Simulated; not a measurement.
# A frame of aqueous N(CH3)4+ and I-, 3.8 mol of salt per kg of water from 360 K (123 atoms): where an added charge goes, part 3 of 4

Aim: add and remove one electron in a frame of aqueous N(CH3)4+ and I-, 3.8 mol of salt per kg of water from 360 K (123 atoms), with atoms held and relaxed, and read trapping energy and localisation.

Kohn-Sham DFT, PBE+D3(BJ), PAW (set soft_2, large core), plane waves.

The cell: 8 C, 2 N, 82 H, 29 O and 2 I. The network of contacts between molecules at the start is that of the classical potential that made the cell. Only the Γ point is sampled, in a cell whose shortest periodic width is 11 Å. No spin–orbit coupling is included. The liquid is relaxed first.

So far. Step 6 (An extra electron, atoms relaxed): The relaxation converged after 4 steps, 0.0140 eV below its start, with a largest force component of 0.028 eV/Å. Step 6 (An extra electron, atoms relaxed): An extra electron, atoms relaxed: the energy stands 2.68 eV above that of the reference. An odd electron should give 1 μB; this run ended with the carrier shared between both spins.

## (7) An extra electron, levels at the relaxed geometry

A single point at the new geometry gives levels and spin density.

input.yaml

```yaml
crystal:
  lattice:
    - [10.87401, 0.0, 0.0]
    - [0.0, 10.87401, 0.0]
    - [0.0, 0.0, 10.87401]
  atoms:
    - { symbol: C, position: [0.93491, 0.83114, 0.12605] }
    - { symbol: "N", position: [0.86759, 0.86535, 0.24171] }
    - { symbol: C, position: [0.74692, 0.79888, 0.24557] }
    - { symbol: C, position: [0.845, 0.00132, 0.2426] }
    - { symbol: C, position: [0.94267, 0.82994, 0.35208] }
    - { symbol: H, position: [0.87909, 0.85944, 0.04729] }
    [... 111 atom lines left out ...]
    - { symbol: H, position: [0.4359, 0.64047, 0.57015] }
    - { symbol: O, position: [0.42083, 0.36468, 0.07989] }
    - { symbol: H, position: [0.34089, 0.39861, 0.0529] }
    - { symbol: H, position: [0.4553, 0.31931, 0.00861] }
    - { symbol: I, position: [0.27252, 0.97926, 0.25318] }
    - { symbol: I, position: [0.68881, 0.93387, 0.60654] }
total_charge: -1
kpoints:
  mp_grid: { grid: [1, 1, 1] }
hamiltonian:
  xc: pbe
  dispersion: d3bj
  pseudopotentials: { kind: paw, core: large }
scf:
  occupations: { method: fermi_dirac, width: 0.01 }
  lower_state_search: "off"
output:
  forces: true
  stress: true
  populations: intrinsic
  dos:
    method: { smearing: { sigma: 0.08 } }
    de: 0.1
    projected: { site_lists: { C: [C], H: [H], I: [I], "N": ["N"], O: [O] } }
  eigenvalues: true
  write_density: true
  write_potential: true
  volumetric_format: npy
magnetization:
  spin_polarized: true
  initial_magnetization: 1
```

Started as:

```bash
> dft run input.yaml --threads 4 --pin off --max-ram 8192MiB --backend cpu --events-out ev --progress --plain --runs-dir out
```

Numbers of over 12 decimals in the logs are rounded to 6 here.

The log of the run:

```text
[...]
Crystal: 123 atoms, lattice volume = 1285.787 Å³
Basis set: ecut = 420 eV, 25269 PW (Γ), exchange–correlation on 150×150×150 points (8 copies of the dense FFT grid, shifted against one another)
Bands: 280, of which v1, the nominal top of the filled ones, is band 157 counted from 1 (156 counted from 0)
Symmetry: 1 space group operations
[...]
k-points: 1
[...]
Starting moments: Σ|m| = 1 μB on 123 of 123 sites
[...]
SCF iter   1: F=—  HF=-30934.013003 eV  |F-HF|=—  |Δ(HF+E_count)|=         —  Δρ=5.35e-2 (↑5.33e-2 ↓5.35e-2)  dr2=1.40e2  dr2_m=7.38e-2  M=1.000 μB ∫|m|=1.030 μB  β_m=1.00  ethr=3.10e-3  ⟨swp⟩=6.0  Hψ=2588  notcnv=0  defer=156
[...]
SCF iter   2: F=—  HF=-30902.241665 eV  |F-HF|=—  |Δ(HF+E_count)|=         —  Δρ=2.86e-2 (↑2.84e-2 ↓2.86e-2)  dr2=3.44e1  dr2_m=4.94e-2  M=0.619 μB ∫|m|=0.698 μB  β_m=0.30  ethr=3.10e-3  ⟨swp⟩=3.0  Hψ=982  notcnv=0  defer=232
[...]
SCF iter   8: F=—  HF=-30892.809085 eV  |F-HF|=—  |Δ(HF+E_count)|=   9.22e-3  Δρ=3.78e-4 (↑3.22e-4 ↓3.78e-4)  dr2=5.37e-4  dr2_m=1.33e-3  M=-0.019 μB ∫|m|=0.043 μB  β_m=0.30  ethr=1.98e-6  ⟨swp⟩=2.0  Hψ=625  notcnv=0  defer=230
[...]
SCF iter  10: F=—  HF=-30892.811580 eV  |F-HF|=—  |Δ(HF+E_count)|=   1.46e-3  Δρ=3.25e-5 (↑3.04e-5 ↓3.25e-5)  dr2=2.13e-5  dr2_m=6.89e-6  M=0.003 μB ∫|m|=0.006 μB  β_m=0.65  ethr=7.90e-8  ⟨swp⟩=3.0  Hψ=851  notcnv=0  defer=230
[...]
SCF iter  14: F=-30892.810165 eV  HF=-30892.810165 eV  |F-HF|=2.61e-9  |Δ(HF+E_count)|=   1.46e-7  Δρ=6.92e-7 (↑6.92e-7 ↓6.83e-7)  dr2=1.79e-8  dr2_m=7.88e-10  M=-0.000 μB ∫|m|=0.000 μB  β_m=0.71  ethr=1.90e-11  ⟨swp⟩=8.0  Hψ=3364  notcnv=0
SCF iter  15: F=-30892.810165 eV  HF=-30892.810165 eV  |F-HF|=8.66e-10  |Δ(HF+E_count)|=   6.67e-9  Δρ=2.47e-7 (↑2.35e-7 ↓2.47e-7)  dr2=2.00e-9  dr2_m=2.30e-10  M=0.000 μB ∫|m|=0.000 μB  ethr=5.72e-12  ⟨swp⟩=6.0  Hψ=2563  notcnv=0
[...]
SCF 1 converged in 15 iterations: F = -30892.810165 eV  dr2 = 2.00e-9
[...]
SCF converged after 15 iterations
Magnetization: 0.0000 μB (156.5000 up, 156.5000 down)
Absolute magnetization: 0.0000 μB (∫|ρ↑−ρ↓|, with the PAW one-centre terms)
[...]
Per-site moments (μB) at R_I (Å): [(6.839063559996643e-8, 0.451234), (-1.1028023389036447e-6, 0.618197), (6.325879748459553e-8, 0.450818), (8.443115331789293e-8, 0.451820), (6.523523922326197e-8, 0.452345), [...]
Free energy (F): -30892.810165 eV
[...]
Internal energy: -30892.796302 eV  (E = F + TS)
E sigma→0 (E₀):  -30892.803233 eV
Entropy (-TS):   -0.013863 eV (-0.113 meV/atom)
Fermi energy:    2.659663 eV
[...]
Σ components = -30892.810165   (vs F -30892.810165, Δ=0.00e0)
--- Forces (eV/Å), atoms counted from 1 ---
  atom   1  C     -0.00355168     0.00463557    -0.00813580
  atom   2  N      0.00449400     0.00473385     0.00686364
  atom   3  C     -0.00159942    -0.00221900     0.00100201
  atom   4  C     -0.00206070    -0.00588295    -0.00247573
[...]
atom 123  I      0.00015230    -0.00020614     0.00183308
  max |Σ_I F_I| component: 9.43e-6 eV/Å
--- Stress (GPa, compression-positive) ---
       -0.302535      -0.030258      -0.014641
       -0.030258      -0.352568      -0.016396
       -0.014641      -0.016396      -0.433082
  P = ⅓ Tr σ = -0.3627 GPa (-3.627 kbar)
--- Band table (eV) ---
[...]
--- intrinsic populations: 123 sites ---
  site symbol       q [e]    m [muB]
     0      C      4.4385     0.0000
     1      N      4.8868    -0.0000
     2      C      4.4323     0.0000
[...]
122      I      7.6292     0.0000
  spilling = 0.000000 (of n_electrons = 313.000000)
```

The job ended after 24 s (4 threads of AMD EPYC 9R14 (Zen 4), shared host; peak memory 2.3 GiB; 90 s of CPU time).

An extra electron, levels at the relaxed geometry: the energy stands 2.68 eV above that of the reference. An odd electron should give 1 μB; this run ended with the carrier shared between both spins.

The levels nearest the highest filled one (over half full), pooled over k-points and spins:

| level less the highest filled one (eV) | occupation |
| --- | --- |
| -4.00 | 1 |
| -4.00 | 1 |
| 0 | 0.5 |
| 0 | 0.5 |
| 1.29 | 0 |
| 1.29 | 0 |
| 1.40 | 0 |
| 1.40 | 0 |

## (8) Neutral at the geometry of the electron

The neutral cell at the new geometry gives the energy of that geometry without the charge.

input.yaml, the sections that differ from step 7:

```yaml
crystal:
  lattice:
    - [10.87401, 0.0, 0.0]
    - [0.0, 10.87401, 0.0]
    - [0.0, 0.0, 10.87401]
  atoms:
    [... the 123 atom lines of step 7 ...]
scf:
  occupations: { method: fixed }
output:
  forces: true
  stress: true
  populations: intrinsic
  dos:
    method: { smearing: { sigma: 0.08 } }
    de: 0.1
    projected: { site_lists: { C: [C], H: [H], I: [I], "N": ["N"], O: [O] } }
  eigenvalues: true
# kpoints, hamiltonian: as in step 7
# total_charge: removed
# magnetization: removed
```

The log of the run:

```text
[...]
Crystal: 123 atoms, lattice volume = 1285.787 Å³
Basis set: ecut = 420 eV, 25269 PW (Γ), exchange–correlation on 150×150×150 points (8 copies of the dense FFT grid, shifted against one another)
Bands: 279, of which v1, the nominal top of the filled ones, is band 156 counted from 1 (155 counted from 0)
Symmetry: 1 space group operations
[...]
k-points: 1
[...]
SCF iter   1: F=—  HF=-30935.915661 eV  |F-HF|=—  |Δ(HF+E_count)|=         —  Δρ=1.09e-1  dr2=1.35e2  ethr=3.10e-3  ⟨swp⟩=5.0  Hψ=957  notcnv=0  defer=119
[...]
SCF iter  11: F=-30895.481904 eV  HF=-30895.481904 eV  |F-HF|=5.94e-8  |Δ(HF+E_count)|=   3.26e-7  Δρ=3.11e-6  dr2=9.94e-8  ethr=3.21e-11  ⟨swp⟩=20.0  Hψ=2649  notcnv=0
SCF 1 converged in 11 iterations: F = -30895.481904 eV  dr2 = 9.94e-8
[...]
SCF converged after 11 iterations
Free energy (F): -30895.481904 eV
[...]
Internal energy: -30895.481904 eV  (E = F + TS)
E sigma→0 (E₀):  -30895.481904 eV
Fermi energy:    -1.304813 eV
[...]
--- Forces (eV/Å), atoms counted from 1 ---
  atom   1  C      0.00666856     0.00095408    -0.02018692
  atom   2  N      0.00207170     0.00922533     0.00449270
  atom   3  C     -0.01874167    -0.01023659     0.00295119
  atom   4  C     -0.00557549     0.02303049    -0.00053790
  atom   5  C      0.00801051    -0.00094254     0.00443281
  atom   6  H      0.00591276    -0.00093742     0.01700892
  atom   7  H     -0.00580529     0.00924905     0.00754866
  atom   8  H     -0.00669768     0.00070493     0.00825498
  atom   9  H     -0.00111396     0.01614158    -0.00456082
  atom  10  H      0.01403348    -0.00409525    -0.01456038
  atom  11  H      0.01574601    -0.00529083     0.01308877
  atom  12  H      0.01980315    -0.01199697     0.01656985
  atom  13  H      0.00867537    -0.01354129    -0.01112487
  atom  14  H     -0.01551205    -0.01306430    -0.00331411
[...]
atom 122  I      0.02750415     0.01654180    -0.06075568
  atom 123  I     -0.04974631    -0.00380952     0.03702453
  max |Σ_I F_I| component: 2.02e-5 eV/Å
--- Stress (GPa, compression-positive) ---
       -0.485738      -0.054795      -0.029759
       -0.054796      -0.566667      -0.034230
       -0.029759      -0.034230      -0.675629
  P = ⅓ Tr σ = -0.5760 GPa (-5.760 kbar)
--- Band table (eV) ---
[...]
--- intrinsic populations: 123 sites ---
  site symbol       q [e]
     0      C      4.4300
     1      N      4.8838
     2      C      4.4227
[...]
122      I      7.6246
  spilling = -0.000000 (of n_electrons = 312.000000)
```

It took 9.9 s on 4 threads; peak memory 1.5 GiB; 36 s of CPU time.

Neutral at the geometry of the electron: the energy stands 0.00843 eV above that of the reference.

## (9) An extra hole, atoms held

The electron count changes by one with the atoms held: a vertical process, on a uniform background, with spin and a narrow Fermi–Dirac smearing. Its energy against the neutral cell hangs on the program's zero of potential.

input.yaml: that of step 8 with these lines changed.

```diff
@@ -6,3 +6,4 @@
   atoms:
-    [... the 123 atom lines of step 7 ...]
+    [... the 123 atom lines of step 4 ...]
+total_charge: 1
 kpoints:
@@ -14,3 +15,4 @@
 scf:
-  occupations: { method: fixed }
+  occupations: { method: fermi_dirac, width: 0.01 }
+  lower_state_search: "off"
 output:
@@ -24 +26,7 @@
   eigenvalues: true
+  write_density: true
+  write_potential: true
+  volumetric_format: npy
+magnetization:
+  spin_polarized: true
+  initial_magnetization: 1
```

The log of the run:

```text
[...]
Crystal: 123 atoms, lattice volume = 1285.787 Å³
Basis set: ecut = 420 eV, 25269 PW (Γ), exchange–correlation on 150×150×150 points (8 copies of the dense FFT grid, shifted against one another)
Bands: 279, of which v1, the nominal top of the filled ones, is band 156 counted from 1 (155 counted from 0)
Symmetry: 1 space group operations
[...]
k-points: 1
[... 11 lines on functional and potentials left out ...]
Starting moments: Σ|m| = 1 μB on 123 of 123 sites
[...]
SCF iter   1: F=—  HF=-30943.632225 eV  |F-HF|=—  |Δ(HF+E_count)|=         —  Δρ=5.84e-2 (↑5.72e-2 ↓5.84e-2)  dr2=1.62e2  dr2_m=1.49e-1  M=1.000 μB ∫|m|=1.096 μB  β_m=1.00  ethr=3.10e-3  ⟨swp⟩=6.5  Hψ=2671  notcnv=0  defer=149
[...]
SCF iter   2: F=—  HF=-30905.372439 eV  |F-HF|=—  |Δ(HF+E_count)|=         —  Δρ=3.03e-2 (↑2.95e-2 ↓3.03e-2)  dr2=4.22e1  dr2_m=1.64e-1  M=0.562 μB ∫|m|=0.699 μB  β_m=0.30  ethr=3.10e-3  ⟨swp⟩=3.0  Hψ=970  notcnv=0  defer=236
[...]
SCF iter  18: F=—  HF=-30893.764305 eV  |F-HF|=—  |Δ(HF+E_count)|=   4.69e-3  Δρ=4.46e-3 (↑1.46e-3 ↓4.46e-3)  dr2=1.03e0  dr2_m=3.71e-2  M=0.999 μB ∫|m|=1.032 μB  β_m=0.30  ethr=2.53e-4  ⟨swp⟩=1.5  Hψ=650  notcnv=0  defer=228
[...]
spin-set hold released at iteration 18 (site moments' squared step at or under half its running peak, from the soft ceiling on): the magnetisation degrees of freedom join the quasi-Newton model from the next iteration; the mixer history was flushed
SCF iter  19: F=—  HF=-30893.977839 eV  |F-HF|=—  |Δ(HF+E_count)|=   2.14e-1  Δρ=5.59e-3 (↑1.02e-3 ↓5.59e-3)  dr2=2.34e0  dr2_m=9.39e-2  M=1.000 μB ∫|m|=1.096 μB  β_m=0.17  ethr=2.53e-4  ⟨swp⟩=4.0  Hψ=493  notcnv=0  defer=228  recentre
SCF iter  20: F=—  HF=-30893.727927 eV  |F-HF|=—  |Δ(HF+E_count)|=   2.50e-1  Δρ=4.19e-3 (↑9.70e-4 ↓4.19e-3)  dr2=1.30e0  dr2_m=5.69e-2  M=1.000 μB ∫|m|=1.056 μB  β_m=0.21  ethr=2.53e-4  ⟨swp⟩=3.0  Hψ=662  notcnv=0  defer=228
[...]
SCF iter  69: F=-30893.684513 eV  HF=-30893.684513 eV  |F-HF|=1.59e-8  |Δ(HF+E_count)|=  2.69e-10  Δρ=7.10e-7 (↑7.10e-7 ↓3.99e-7)  dr2=1.90e-8  dr2_m=2.12e-9  M=0.856 μB ∫|m|=1.016 μB  β_m=0.26  ethr=1.00e-12  ⟨swp⟩=5.5  Hψ=2343  notcnv=0
SCF iter  70: F=-30893.684513 eV  HF=-30893.684513 eV  |F-HF|=9.39e-10  |Δ(HF+E_count)|=  1.49e-10  Δρ=2.16e-7 (↑2.16e-7 ↓1.65e-7)  dr2=1.31e-9  dr2_m=2.67e-10  M=0.856 μB ∫|m|=1.016 μB  ethr=1.00e-12  ⟨swp⟩=5.5  Hψ=2027  notcnv=0
SCF 1 converged in 70 iterations: F = -30893.684513 eV  dr2 = 1.31e-9
[...]
SCF converged after 70 iterations
Magnetization: 0.8563 μB (155.9282 up, 155.0718 down)
Absolute magnetization: 1.0169 μB (∫|ρ↑−ρ↓|, with the PAW one-centre terms)
[...]
Per-site moments (μB) at R_I (Å): [(0.000672883, 0.451277), (0.000369392, 0.618166), (0.000824355, 0.450762), (0.000188933, 0.451544), (0.00168421, [...]
Free energy (F): -30893.684513 eV
[...]
Internal energy: -30893.667217 eV  (E = F + TS)
E sigma→0 (E₀):  -30893.675865 eV
Entropy (-TS):   -0.017296 eV (-0.141 meV/atom)
Fermi energy:    -2.208595 eV
[...]
Σ components = -30893.684513   (vs F -30893.684513, Δ=0.00e0)
--- Forces (eV/Å), atoms counted from 1 ---
  atom   1  C     -0.01097092    -0.03830251    -0.01287979
  atom   2  N      0.01320214     0.05940948     0.07368919
  atom   3  C      0.03213341    -0.04060440    -0.01788902
  atom   4  C     -0.01859485    -0.04326307    -0.03005094
[...]
atom 123  I      0.08498368    -0.00476367    -0.04210966
  max |Σ_I F_I| component: 1.48e-5 eV/Å
--- Stress (GPa, compression-positive) ---
       -0.083274      -0.025499      -0.038909
       -0.025499      -0.210888      -0.007581
       -0.038909      -0.007581      -0.279491
  P = ⅓ Tr σ = -0.1912 GPa (-1.912 kbar)
--- Band table (eV) ---
[...]
--- intrinsic populations: 123 sites ---
  site symbol       q [e]    m [muB]
     0      C      4.4230     0.0025
     1      N      4.8830     0.0004
     2      C      4.4165     0.0028
[...]
122      I      7.2791     0.4164
  spilling = 0.000000 (of n_electrons = 311.000000)
```

Elapsed: 52 s, on 4 threads; peak memory 2.3 GiB.

An extra hole, atoms held: the energy stands 1.81 eV above that of the reference, with a moment of 0.86 μB.

The levels nearest the highest filled one (over half full), pooled over k-points and spins:

```
level less the highest filled one (eV)  occupation
                               -0.0466       0.995
                               -0.0349       0.984
                               -0.0195       0.928
                                     0       0.648
                                0.0082       0.448
                                  4.94           0
                                  4.96           0
                                  6.15           0
```

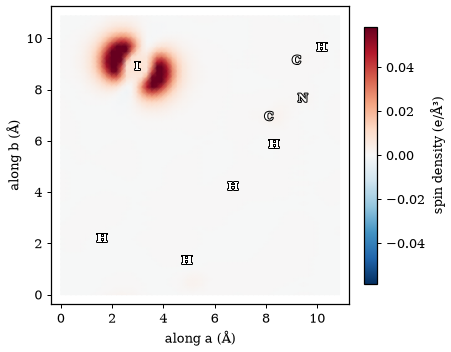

Spin density in the ab plane at fractional z = 0.238, with atoms of N and C and H and I within 0.2 Å of it. The map starts off the cell's origin, so that atoms lie inside it.

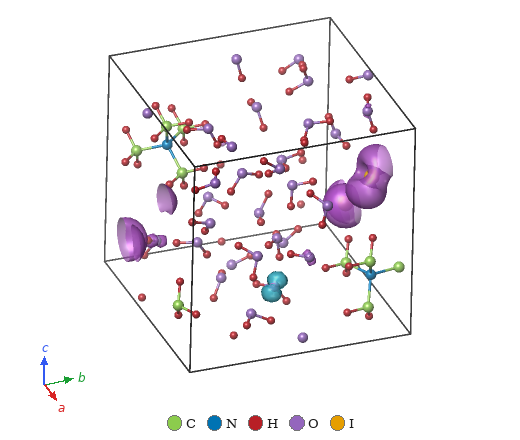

Surfaces of spin density = ±0.02 e/Å³, which hold about 50 % of the integral of its size. The two colours are the two signs. Bonds to atoms that aren't drawn are left out.

## (10) An extra hole, atoms relaxed

The atoms now respond to the charge; the energy gained comes from screening by the atoms, from trapping if the charge localises, and from any strain left in the reference.

Input and log are left out; they have the form of those shown for this kind of step.

Wall time 5.3 min (4 threads of AMD EPYC 9R14 (Zen 4), shared host); peak memory 2.3 GiB.

The relaxation converged after 27 steps, 0.826 eV below its start, with a largest force component of 0.030 eV/Å.

An extra hole, atoms relaxed: the energy stands 0.979 eV above that of the reference, with a moment of 1.00 μB.

(Continued in part 4 of 4.)

[Logs are printed without paths, hosts, clocks, repeated set-up lines and the standing remarks that a program may print on its own settings, such as how far it seeks lower states.]

[Hosts, paths, dates, database ids (printed as entryN), source tags and the programs' standing remarks are cut or masked in the printed files.]
